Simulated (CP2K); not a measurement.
# PM6 run of C3H9NSi (SMILES CC1CN[SiH2]1)

What is the vertical singlet–triplet gap of C3H9NSi at PM6? Input form: an ASE script.

The calculation is run with CP2K 2026.2.

4 further runs of the same task are left out: 3 that didn't finish, 1 set aside as unsound or not needed.

### Step 1. Starting point

C3H9NSi: 14 atoms, total charge 0, spin state singlet. SMILES: `CC1CN[SiH2]1`. The shape is that of a GFN2-xTB optimisation.

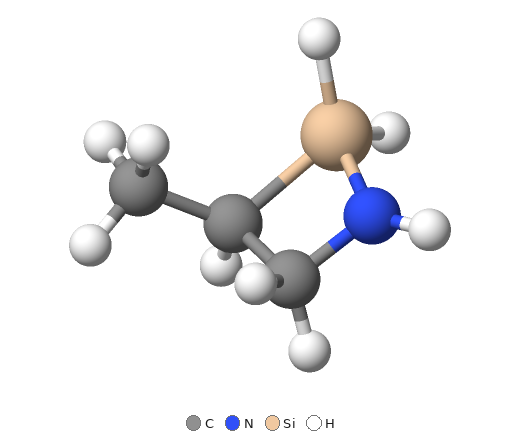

The structure, seen from a chosen angle (carbon grey, nitrogen blue, silicon light orange, hydrogen white).

### Step 2. Energy and gradient at PM6

Input file cp2k_ase.py:

```python
import numpy as np
from ase import Atoms
from ase.calculators.cp2k import CP2K

atoms = Atoms(['C', 'C', 'C', 'N', 'Si', 'H', 'H', 'H', 'H', 'H', 'H', 'H', 'H', 'H'],
              positions=[(-0.940920, 1.387890, -0.430910),
                         (-0.584730, 0.113520, 0.312200),
                         (0.818100, 0.121820, 0.943420),
                         (1.351350, -0.997610, 0.185270),
                         (-0.038400, -1.405730, -0.727770),
                         (-1.019430, 2.231870, 0.255240),
                         (-0.182030, 1.621810, -1.174470),
                         (-1.895330, 1.274940, -0.942130),
                         (-1.353770, -0.092250, 1.056860),
                         (0.815720, -0.066220, 2.022520),
                         (1.370600, 1.048590, 0.756030),
                         (2.281580, -1.346360, 0.342910),
                         (0.075700, -1.213130, -2.175390),
                         (-0.698450, -2.679130, -0.423770)])
atoms.set_cell([12.2, 12.9, 12.2])
atoms.center()
cp2k_input = """
&FORCE_EVAL
 METHOD Quickstep
 &DFT
  &QS
   METHOD PM6
   EPS_DEFAULT 1.0E-10
   &SE
    &COULOMB
     CUTOFF [angstrom] 50
     RC_RANGE [angstrom] 0
    &END COULOMB
    &EXCHANGE
     CUTOFF [angstrom] 50
     RC_RANGE [angstrom] 0
    &END EXCHANGE
   &END SE
  &END QS
  &POISSON
   PERIODIC NONE
   POISSON_SOLVER ANALYTIC
  &END POISSON
  &SCF
   SCF_GUESS ATOMIC
   EPS_SCF 1.0E-06
   MAX_SCF 50
   &OT
    MINIMIZER DIIS
    PRECONDITIONER FULL_ALL
   &END OT
   &OUTER_SCF
    EPS_SCF 1.0E-06
    MAX_SCF 8
   &END OUTER_SCF
  &END SCF
  &PRINT
   &MOMENTS
    PERIODIC F
    REFERENCE COM
    MAX_MOMENT 1
   &END MOMENTS
   &MO_CUBES
    NLUMO 3
    NHOMO -1
    WRITE_CUBE F
   &END MO_CUBES
   &HIRSHFELD OFF
   &END HIRSHFELD
  &END PRINT
 &END DFT
 &SUBSYS
 &END SUBSYS
&END FORCE_EVAL
"""
cp2k = CP2K(command="cp2k.psmp -s", label="mol", inp=cp2k_input, basis_set=None, basis_set_file=None, potential_file=None, pseudo_potential=None, xc=None, cutoff=None, max_scf=None, charge=None, uks=False,
            force_eval_method=None, print_level="LOW", poisson_solver=None, stress_tensor=False)
atoms.calc = cp2k
print("E / eV:", round(atoms.get_potential_energy(), 6))
forces = atoms.get_forces()
print(np.array2string(forces, precision=5, suppress_small=True))
print("largest force / (eV/A): %.4f" % np.linalg.norm(forces, axis=1).max())
```

Started as:

```console
$ OMP_NUM_THREADS=1 python cp2k_ase.py
```

The log of the run:

```text
E / eV: -742.570952
[[ 0.02376 -0.16603  0.07978]
 [-1.07305  0.2926  -0.40403]
 [-0.32381  0.77006  0.45156]
 [ 2.04423 -2.35461 -0.92761]
 [-0.30875  0.47492  0.10379]
 [-0.0288   0.17319  0.06053]
 [ 0.13905  0.23826 -0.26243]
 [-0.22486  0.09229 -0.14319]
 [-0.45855 -0.17023  0.43345]
 [-0.01903  0.02934  0.48674]
 [ 0.24955  0.46587  0.029  ]
 [ 0.07852  0.2578   0.19408]
 [-0.10044 -0.15119  0.01232]
 [ 0.00218  0.04774 -0.114  ]]
largest force / (eV/A): 3.2532
```

mol.out (excerpt; [...] marks lines left out):

```text
CP2K| version string:                                       CP2K version 2026.2
[...]
 GLOBAL| Method name                                                        CP2K
[...]
 GLOBAL| Run type                                                   ENERGY_FORCE
[...]
 *** WARNING in qs_kind_types.F:2264 :: Information provided in the input ***
 *** file regarding BASIS for KIND <C> will be ignored!                   ***
 *** WARNING in qs_kind_types.F:2264 :: Information provided in the input ***
 *** file regarding BASIS for KIND <N> will be ignored!                   ***
 *** WARNING in qs_kind_types.F:2264 :: Information provided in the input ***
 *** file regarding BASIS for KIND <Si> will be ignored!                  ***
 *** WARNING in qs_kind_types.F:2264 :: Information provided in the input ***
 *** file regarding BASIS for KIND <H> will be ignored!                   ***
[...]
  *** SCF run converged in     6 steps ***
[...]
 SE_DIPOLE| Moment [Debye]         -0.48095289      -0.21954429      -0.46287618
 SE_DIPOLE| Derivative [a.u.]       0.00000000       0.00000000       0.00000000
 *** WARNING in qs_scf_post_se.F:140 :: Printing of MO cube files not ***
 *** implemented for Semi-Empirical method.                           ***
 ENERGY| Total FORCE_EVAL ( QS ) energy [hartree]            -27.288981563078970
[...]
```

It took 2 s on 1 thread of Arm Neoverse N1, shared host; peak memory 0.14 GiB.

### Step 3. The triplet

Input file job.py:

```python
import numpy as np
from ase import Atoms
from ase.calculators.cp2k import CP2K

atoms = Atoms(['C', 'C', 'C', 'N', 'Si', 'H', 'H', 'H', 'H', 'H', 'H', 'H', 'H', 'H'],
              positions=[(-0.940920, 1.387890, -0.430910),
                         (-0.584730, 0.113520, 0.312200),
                         (0.818100, 0.121820, 0.943420),
                         (1.351350, -0.997610, 0.185270),
                         (-0.038400, -1.405730, -0.727770),
                         (-1.019430, 2.231870, 0.255240),
                         (-0.182030, 1.621810, -1.174470),
                         (-1.895330, 1.274940, -0.942130),
                         (-1.353770, -0.092250, 1.056860),
                         (0.815720, -0.066220, 2.022520),
                         (1.370600, 1.048590, 0.756030),
                         (2.281580, -1.346360, 0.342910),
                         (0.075700, -1.213130, -2.175390),
                         (-0.698450, -2.679130, -0.423770)])
atoms.set_cell([12.2, 12.9, 12.2])
atoms.center()
cp2k_input = """
&FORCE_EVAL
    METHOD Quickstep
    &DFT
        MULTIPLICITY 3
        UNRESTRICTED_KOHN_SHAM T
        &QS
            METHOD PM6
            EPS_DEFAULT 1.0E-10
            &SE
                &COULOMB
                    CUTOFF [angstrom] 50
                    RC_RANGE [angstrom] 0
                &END COULOMB
                &EXCHANGE
                    CUTOFF [angstrom] 50
                    RC_RANGE [angstrom] 0
                &END EXCHANGE
            &END SE
        &END QS
        &POISSON
            PERIODIC NONE
            POISSON_SOLVER ANALYTIC
        &END POISSON
        &SCF
            SCF_GUESS ATOMIC
            EPS_SCF 1.0E-06
            MAX_SCF 50
            &OT
                MINIMIZER CG
                PRECONDITIONER FULL_ALL
            &END OT
            &OUTER_SCF
                EPS_SCF 1.0E-06
                MAX_SCF 10
            &END OUTER_SCF
        &END SCF
        &PRINT
            &MOMENTS
                PERIODIC F
                REFERENCE COM
                MAX_MOMENT 1
            &END MOMENTS
            &MO_CUBES
                NLUMO 5
                NHOMO -1
                WRITE_CUBE F
            &END MO_CUBES
            &HIRSHFELD OFF
            &END HIRSHFELD
        &END PRINT
    &END DFT
    &SUBSYS
    &END SUBSYS
&END FORCE_EVAL
"""
calculator = CP2K(command="cp2k.psmp -s", label="molecule", inp=cp2k_input, basis_set=None, basis_set_file=None, potential_file=None, pseudo_potential=None, xc=None, cutoff=None, max_scf=None, charge=None, uks=False,
            force_eval_method=None, print_level="LOW", poisson_solver=None, stress_tensor=False)
atoms.calc = calculator
e = atoms.get_potential_energy()
f = atoms.get_forces()
print(f"energy = {e:.6f} eV")
print("forces (eV/angstrom):")
for s, v in zip(atoms.get_chemical_symbols(), f):
    print(f"{s:2s} {v[0]:10.5f} {v[1]:10.5f} {v[2]:10.5f}")
```

Started as:

```console
$ OMP_NUM_THREADS=1 python job.py
```

The log of the run:

```text
energy = -739.563477 eV
forces (eV/angstrom):
C     0.18475   -0.20450    0.19194
C    -0.97796    0.55323   -0.22066
C     0.00803    0.14203    0.00580
N     4.52815    0.02344    2.17446
Si   -3.23202   -1.43461   -2.65136
H    -0.05379    0.17933    0.05954
H     0.09686    0.24227   -0.28453
H    -0.24541    0.05939   -0.15259
H    -0.47409   -0.12727    0.43075
H     0.05021    0.07810    0.54936
H     0.29174    0.53480    0.09798
H     0.35986    0.03482    0.09612
H    -0.17348    0.13359   -0.39605
H    -0.36283   -0.21463    0.09924
```

molecule.out (excerpt; [...] marks lines left out):

```text
CP2K| version string:                                       CP2K version 2026.2
[...]
 GLOBAL| Method name                                                        CP2K
[...]
 GLOBAL| Run type                                                   ENERGY_FORCE
[...]
 *** WARNING in qs_kind_types.F:2264 :: Information provided in the input ***
 *** file regarding BASIS for KIND <C> will be ignored!                   ***
 *** WARNING in qs_kind_types.F:2264 :: Information provided in the input ***
 *** file regarding BASIS for KIND <N> will be ignored!                   ***
 *** WARNING in qs_kind_types.F:2264 :: Information provided in the input ***
 *** file regarding BASIS for KIND <Si> will be ignored!                  ***
 *** WARNING in qs_kind_types.F:2264 :: Information provided in the input ***
 *** file regarding BASIS for KIND <H> will be ignored!                   ***
[...]
  *** SCF run converged in    11 steps ***
[...]
 SE_DIPOLE| Moment [Debye]         -2.72398173      -1.94623260      -2.71227101
 SE_DIPOLE| Derivative [a.u.]       0.00000000       0.00000000       0.00000000
 *** WARNING in qs_scf_post_se.F:140 :: Printing of MO cube files not ***
 *** implemented for Semi-Empirical method.                           ***
 ENERGY| Total FORCE_EVAL ( QS ) energy [hartree]            -27.178458860024136
[...]
```

It took 3.3 s on 1 thread of Arm Neoverse N1, shared host; peak memory 0.14 GiB.

### Step 4. Results

At PM6:

| quantity | value |
| --- | --- |
| singlet: total energy | -27.28898 Eh |
| singlet: dipole moment | 0.70 D |
| singlet: heat of formation | -4.6 kcal/mol |
| triplet: total energy | -27.17846 Eh |
| triplet: dipole moment | 4.31 D |
| triplet: heat of formation | 64.8 kcal/mol |
| vertical energy of the triplet above the singlet | 3.007 eV |

In words: At this shape the triplet lies 3.01 eV (290 kJ/mol) above the singlet.
